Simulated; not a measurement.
# Geometry relaxation, with input and output: SiNH₆Cl (part 2 of 2)

The same run, continued: SiNH₆Cl; RKS PBE0/6-31G*. The input holds or restrains some coordinates. It belongs to a series of runs on one base structure; here: pulled along the bonds that form and break, towards end B.

Geometry of the input (Å):
```
Si 0.0000  0.0000  0.0000
N  0.0000  0.0000  2.1700
H  -0.8770  -0.2713  2.7000
H  0.8770  0.2713  2.7000
H  1.3768  0.0000  -0.4862
H  -0.6877  1.1914  -0.4862
H  -0.6877  -1.1914  -0.4862
Cl 1.2683  -1.9259  0.7662
H  0.6875  -1.0440  1.9357
```

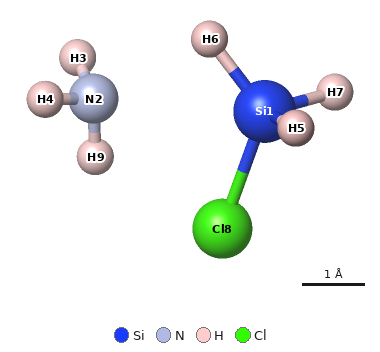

*The geometry at step 9 of the log (ball-and-stick view, seen at a tilt; atoms are numbered from 1 in the order of the input).*

## Trajectory as extended XYZ, continued
```
9
Properties=species:S:1:pos:R:3:forces:R:3 step=2 energy=-21975.77796
Si    0.0476   -0.0674   -0.1384   -0.0356   0.2194   1.6682
N     0.0076   -0.0094    2.3055    2.4850  -3.0184  -3.9069
H    -0.8770   -0.2665    2.7259    0.4441   0.4990   0.9864
H     0.8733    0.2927    2.7300   -0.8616   1.8284   1.4159
H     1.4009    0.0161   -0.5052    1.2294   1.3348  -1.0766
H    -0.6891    1.1922   -0.4794   -0.1367   0.1285   0.6228
H    -0.7091   -1.2057   -0.4998   -1.4617  -0.4893  -0.7280
Cl    1.3021   -1.9793    0.5969    0.7231  -1.3242   0.8985
H     0.6009   -0.9423    2.0777   -2.3859   0.8216   0.1195
9
Properties=species:S:1:pos:R:3:forces:R:3 step=3 energy=-21975.51565
Si    0.0991   -0.1449   -0.2734   -0.6939   0.9487   1.9034
N     0.0246   -0.0281    2.4142    0.8858  -0.8295  -3.6960
H    -0.8809   -0.2587    2.7591   -0.2094   0.7043   1.4898
H     0.8720    0.3353    2.7738   -0.3048   2.3346   1.9722
H     1.4377    0.0395   -0.5333    1.9608   1.5419  -1.4609
H    -0.6837    1.1816   -0.4649    0.3154  -0.6103   0.6025
H    -0.7411   -1.2254   -0.5207   -1.8430  -0.9119  -1.0808
Cl    1.3162   -1.9976    0.4267    0.3784  -0.9481   1.0077
H     0.5132   -0.8717    2.2317   -0.4894  -2.2296  -0.7379
9
Properties=species:S:1:pos:R:3:forces:R:3 step=4 energy=-21975.96042
Si    0.1640   -0.2400   -0.3996   -0.4583   0.6996   1.5679
N     0.0170   -0.0275    2.5250    2.9708  -2.2832  -2.5426
H    -0.9224   -0.1880    2.8518    0.2787   0.9722   1.1252
H     0.8601    0.4670    2.8760   -2.1459   0.5934   0.7036
H     1.5188    0.1307   -0.6523    0.7245   1.1734  -1.3255
H    -0.6463    1.1146   -0.4246    0.5272  -0.9063   0.5012
H    -0.8303   -1.2565   -0.6124   -1.0497  -0.1524  -1.0667
Cl    1.3207   -2.0098    0.2487    0.2344  -0.7049   1.0564
H     0.4756   -0.9604    2.4006   -1.0816   0.6082  -0.0196
9
Properties=species:S:1:pos:R:3:forces:R:3 step=5 energy=-21976.74204
Si    0.1929   -0.2666   -0.4093   -0.2255   0.2421   1.3254
N     0.0370   -0.0814    2.5461    2.2769  -2.6375  -1.9747
H    -0.9086   -0.1498    2.8751    0.0943   0.9900   0.9211
H     0.8248    0.4953    2.8427   -1.4444   0.7117   0.6711
H     1.4935    0.2008   -0.8379    0.3568   0.5006  -1.1397
H    -0.6121    1.0668   -0.3677    0.4581  -0.7055   0.7180
H    -0.8571   -1.2047   -0.7737   -0.4535  -0.1273  -0.9747
Cl    1.3120   -1.9946    0.3533   -0.0737   0.0130   0.6540
H     0.4749   -1.0357    2.5847   -0.9889   1.0129  -0.2004
9
Properties=species:S:1:pos:R:3:forces:R:3 step=6 energy=-21977.46457
Si    0.2265   -0.3139   -0.4155   -0.1539   0.3432   0.2958
N     0.0526   -0.1072    2.5665    0.9021  -2.0765  -1.3605
H    -0.8946   -0.0943    2.9188    0.3633   0.6610   0.5517
H     0.7737    0.5319    2.8683   -0.7136   0.4747   0.5711
H     1.4722    0.2319   -1.0292   -0.3519  -0.0498  -0.6392
H    -0.5601    0.9921   -0.2199    0.4142  -0.6166   0.7113
H    -0.8617   -1.1845   -0.9438    0.1853   0.1993  -0.6122
Cl    1.2961   -1.9611    0.4103   -0.0041   0.0146   0.5125
H     0.4525   -1.0649    2.6579   -0.6413   1.0500  -0.0304
9
Properties=species:S:1:pos:R:3:forces:R:3 step=7 energy=-21977.96253
Si    0.2405   -0.3307   -0.4405    0.0962  -0.0633  -0.0173
N     0.0526   -0.1206    2.5509    0.4925  -1.1150  -0.5723
H    -0.8700   -0.0484    2.9616    0.1863   0.2363   0.3120
H     0.7176    0.5598    2.9041   -0.3556   0.0050   0.2707
H     1.4180    0.2176   -1.1962   -0.4425  -0.1571  -0.2669
H    -0.5063    0.9228   -0.0455    0.3363  -0.4784   0.4452
H    -0.8272   -1.1523   -1.0990    0.3003   0.2558  -0.2774
Cl    1.2968   -1.9466    0.4658   -0.1709   0.3140   0.0887
H     0.4352   -1.0716    2.7121   -0.4427   1.0027   0.0173
9
Properties=species:S:1:pos:R:3:forces:R:3 step=8 energy=-21978.22182
Si    0.2589   -0.3532   -0.4783    0.0941  -0.0692  -0.0659
N     0.0400   -0.1211    2.5293    0.0691  -0.5177   0.3753
H    -0.8498   -0.0118    3.0134    0.0799  -0.0723   0.0038
H     0.6697    0.5681    2.9365    0.0203  -0.1370   0.0028
H     1.3477    0.1965   -1.3333   -0.1541  -0.0521  -0.1708
H    -0.4311    0.8330    0.1103    0.2397  -0.3235   0.1621
H    -0.7863   -1.1104   -1.2192    0.0847   0.0763  -0.1428
Cl    1.2965   -1.9112    0.4956   -0.1138   0.2369  -0.1371
H     0.4116   -1.0598    2.7588   -0.3200   0.8586  -0.0275
9
Properties=species:S:1:pos:R:3:forces:R:3 step=9 energy=-21978.29799
Si    0.2830   -0.3647   -0.4848    0.3043  -0.1664  -0.2632
N     0.0029   -0.0987    2.5201    0.1286  -0.6380   0.5922
H    -0.8905   -0.0162    3.0036    0.0751  -0.0478   0.0134
H     0.6321    0.5592    2.9797   -0.0325  -0.0934  -0.0485
H     1.2663    0.1598   -1.4747   -0.0649  -0.0824  -0.0626
H    -0.2771    0.7965    0.2324    0.0967  -0.0992   0.0296
H    -0.8139   -1.0864   -1.1847    0.0183  -0.0043   0.0356
Cl    1.3822   -1.8741    0.5009   -0.1836   0.3197  -0.2757
H     0.3721   -1.0453    2.7208   -0.3420   0.8119  -0.0208
9
Properties=species:S:1:pos:R:3:forces:R:3 step=10 energy=-21978.36422
Si    0.3236   -0.3476   -0.4891    0.3199  -0.1619  -0.3089
N    -0.0832   -0.1291    2.5115    0.1440  -0.6577   0.7175
H    -0.9282   -0.0672    3.0830    0.1606  -0.0146  -0.0622
H     0.5709    0.5536    2.9018   -0.1418  -0.1282  -0.0963
H     1.2059    0.0931   -1.6206   -0.1151  -0.1426   0.1202
H    -0.0887    0.8497    0.2719    0.1366  -0.0885  -0.1047
H    -0.8556   -1.0575   -1.0665    0.0686   0.0468   0.1732
Cl    1.4751   -1.8085    0.5160   -0.1741   0.3731  -0.3781
H     0.3373   -1.0564    2.7054   -0.3987   0.7735  -0.0608
9
Properties=species:S:1:pos:R:3:forces:R:3 step=11 energy=-21978.42155
Si    0.3683   -0.3170   -0.4897    0.2662  -0.2935  -0.4225
N    -0.1835   -0.1749    2.5000    0.2261  -0.6507   0.8743
H    -0.9511   -0.1100    3.1830    0.3527   0.0247  -0.3024
H     0.5062    0.5348    2.7778   -0.3245  -0.2388  -0.0848
H     1.1509    0.0157   -1.7580   -0.2901  -0.1501   0.5568
H     0.0966    0.9128    0.2962    0.1802  -0.1156  -0.2780
H    -0.8912   -1.0192   -0.9189    0.2737   0.1870   0.2538
Cl    1.5734   -1.7291    0.5347   -0.1906   0.4175  -0.4707
H     0.2876   -1.0829    2.6881   -0.4936   0.8194  -0.1264
9
Properties=species:S:1:pos:R:3:forces:R:3 step=12 energy=-21978.51196
Si    0.3976   -0.3020   -0.4808   -0.0116  -0.2589   0.1916
N    -0.2243   -0.1981    2.4811    0.2969  -0.6080   0.4421
H    -0.9931   -0.1810    3.1546    0.1353  -0.0153  -0.1386
H     0.4274    0.5314    2.7770   -0.1460  -0.1019  -0.0478
H     1.0691   -0.0686   -1.7994   -0.0627  -0.0676   0.1460
H     0.2625    0.9888    0.2499    0.1484  -0.1811  -0.2665
H    -0.9217   -0.9749   -0.7264    0.2921   0.1858   0.1328
Cl    1.6542   -1.6781    0.5261   -0.1674   0.3685  -0.4311
H     0.2855   -1.0873    2.6313   -0.4852   0.6786  -0.0284
9
Properties=species:S:1:pos:R:3:forces:R:3 step=13 energy=-21978.57554
Si    0.4158   -0.2812   -0.4692    0.1450  -0.3126   0.2242
N    -0.2564   -0.2233    2.4754    0.3820  -0.6051   0.1837
H    -1.0398   -0.2680    3.1258    0.0422  -0.0193  -0.0820
H     0.3488    0.5250    2.8099   -0.0554  -0.0341  -0.0135
H     0.9816   -0.1801   -1.8479   -0.0247  -0.0120   0.0801
H     0.4246    1.0607    0.1599    0.0670  -0.0630  -0.1027
H    -0.9363   -0.8968   -0.5617    0.1339   0.0836   0.0831
Cl    1.7268   -1.6134    0.5228   -0.1874   0.3088  -0.3792
H     0.2920   -1.0928    2.5983   -0.5027   0.6536   0.0063
9
Properties=species:S:1:pos:R:3:forces:R:3 step=14 energy=-21978.59114
Si    0.4311   -0.2740   -0.4666    0.1535  -0.1504   0.2958
N    -0.2559   -0.2111    2.4674    0.2714  -0.3972   0.4422
H    -1.1146   -0.3599    3.0155    0.4706   0.0839  -0.2717
H     0.2793    0.5269    2.9450   -0.2982  -0.3931  -0.2026
H     0.8837   -0.2713   -1.8979   -0.0905  -0.0312   0.1992
H     0.5754    1.1056    0.0820   -0.0363  -0.2163  -0.1431
H    -0.9502   -0.8401   -0.3802    0.2804   0.1325  -0.0350
Cl    1.7951   -1.5719    0.5005   -0.2285   0.2588  -0.3662
H     0.3132   -1.0741    2.5475   -0.5224   0.7130   0.0814
9
Properties=species:S:1:pos:R:3:forces:R:3 step=15 energy=-21978.61165
Si    0.4383   -0.2668   -0.4630    0.2778  -0.2783   0.2982
N    -0.2473   -0.2022    2.4748    0.4774  -0.6200  -0.0308
H    -1.1177   -0.4290    2.9478   -0.0221  -0.0102  -0.0050
H     0.1974    0.5327    3.0180    0.0066   0.0128   0.0073
H     0.8380   -0.3177   -1.8968   -0.0010  -0.0089  -0.0066
H     0.6338    1.1128    0.0325    0.0033  -0.0061  -0.0038
H    -0.9436   -0.7778   -0.3351    0.0012   0.0059   0.0046
Cl    1.7915   -1.5898    0.4813   -0.2252   0.2652  -0.3217
H     0.3668   -1.0321    2.5537   -0.5180   0.6395   0.0578
```

## Key numbers

```csv
quantity,value
outcome,converged under the restraints of the input
total energy,−21978.6117 eV
mean-field energy,−21978.6117 eV
"largest force (length of the vector) at the end, held atoms and coordinates included",0.825 eV/Å
hardware,"1 thread of Arm Neoverse V1, 24 GiB of memory available, shared host"
wall time,43 s
peak memory,0.13 GiB
```
